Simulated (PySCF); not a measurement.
Run report: C₂F₂O₂, excited-state calculation

- system: C₂F₂O₂ (Oxalyl fluoride), SMILES O=C(F)C(=O)F
- method: TDDFT HF/def2-SVPD, vertical, gas phase, core orbitals frozen in the response (PySCF 2.14.0)

The geometry comes from this level: PBE0-D3(BJ)/def2-SVP.

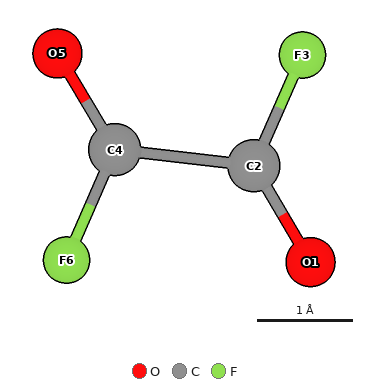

Fig. 1: The input geometry (ball-and-stick view, seen at a tilt; atoms are numbered from 1 in the order of the input). Bond lengths as drawn: C–C 1.53 Å, C–F 1.32 Å and C–O 1.18 Å.

Input:
```
{"job": {"kind": "uv", "xc": "HF", "basis": "def2-SVPD", "ip": true}, "charge": 0, "multiplicity": 1}
O     -1.360164    -0.864738    -0.659736
C     -0.755611    -0.025665    -0.095978
F     -1.306398     1.022232     0.479579
C      0.763248     0.016152     0.081648
O      1.368298     0.846763     0.657378
F      1.314501    -1.024179    -0.506884
```

The first line tells a small driver script what to run in PySCF; the rest is the geometry in Å.

Run on 1 CPU thread, shared host.

Launched with:
```bash
OMP_NUM_THREADS=1 python <driver script> task.json out
```

Log:
```
final grid: 68040 points
cycle   1  E = -423.7085873801  dE =  1.489e+00  |g| = 1.205e+00  |ddm| = 3.046e+00
cycle   2  E = -423.8381557172  dE = -1.296e-01  |g| = 1.011e+00  |ddm| = 1.830e+00
cycle   3  E = -424.0167422587  dE = -1.786e-01  |g| = 8.887e-02  |ddm| = 8.801e-01
cycle   4  E = -424.0195919847  dE = -2.850e-03  |g| = 4.274e-02  |ddm| = 1.404e-01
cycle   5  E = -424.0202849305  dE = -6.929e-04  |g| = 1.584e-02  |ddm| = 6.620e-02
cycle   6  E = -424.0204318395  dE = -1.469e-04  |g| = 7.866e-03  |ddm| = 2.886e-02
cycle   7  E = -424.0204737178  dE = -4.188e-05  |g| = 1.683e-03  |ddm| = 2.262e-02
cycle   8  E = -424.0204752846  dE = -1.567e-06  |g| = 3.081e-04  |ddm| = 3.988e-03
cycle   9  E = -424.0204753362  dE = -5.157e-08  |g| = 6.257e-05  |ddm| = 7.758e-04
cycle  10  E = -424.0204753384  dE = -2.249e-09  |g| = 1.552e-05  |ddm| = 1.527e-04
cycle  11  E = -424.0204753386  dE = -1.271e-10  |g| = 3.579e-06  |ddm| = 4.155e-05
converged SCF energy = -424.0204753386

Static polarisability (au): isotropic 28.433, principal 19.875 27.504 37.921

Singlet excitations
state   eV       nm        f      main configurations
  1   5.2165    237.7   0.00036   H->L 0.88, H-2->L+11 0.08
  2   6.5526    189.2   0.00000   H-2->L 0.74, H->L+11 0.18
  3   8.9760    138.1   0.40395   H-1->L 0.86
  4   9.4789    130.8   0.00318   H-4->L 0.76
  5   9.7188    127.6   0.00002   H-3->L 0.85
  6  10.7092    115.8   0.00001   H-5->L 0.50, H-8->L 0.13, H-4->L+11 0.10
  7  11.2218    110.5   0.00000   H->L+1 0.85
  8  12.2031    101.6   0.16403   H->L+2 0.44, H-2->L+1 0.27, H->L+4 0.13
  9  12.2481    101.2   0.00647   H-6->L 0.75
 10  12.4626     99.5   0.00001   H-1->L+1 0.76, H-3->L+2 0.09

Triplet excitations (Tamm-Dancoff, eV): 4.6097 5.1889 5.7347 6.0230
Vertical ionisation energy (delta-SCF) = 12.6334 eV
```

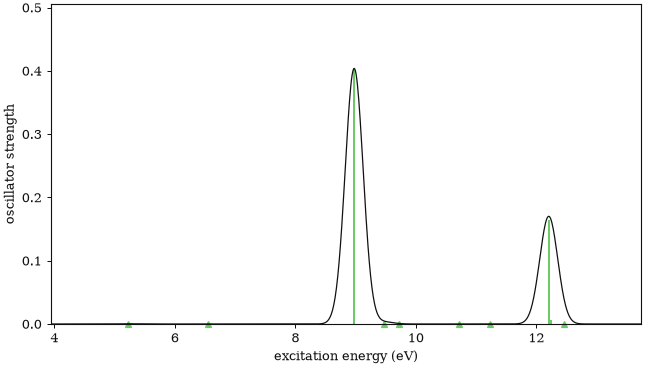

Fig. 2: Computed excitations as sticks (degenerate states added up, dark ones marked on the axis), with a Gaussian envelope of 0.35 eV full width at half maximum, scaled to the tallest. Of the 10 states the lowest lies at 5.22 eV (f = 0.000); the strongest line is at 8.98 eV, or 138 nm (f = 0.404).

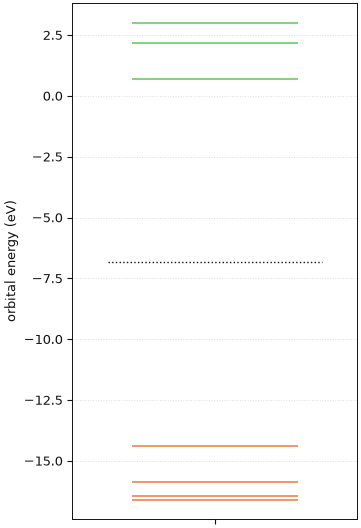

Fig. 3: Orbital energies near the frontier; the dotted line parts filled from empty levels, and levels within 0.02 eV of each other stand side by side. Highest filled −14.39 eV, lowest empty 0.71 eV, 15.10 eV apart.

Summary:

```csv
quantity,value
outcome,converged
total energy,−424.020475 hartree
HOMO,−14.39 eV
LUMO,0.71 eV
dipole moment,0.01 D
mean polarisability,28.43 a.u.
vertical ionisation energy,12.63 eV
lowest singlet excitation,5.22 eV
wall time,4.5 s
peak memory,0.49 GiB
```

Hardware used: one thread of Intel Xeon Platinum 8375C. The machine was shared with other jobs.
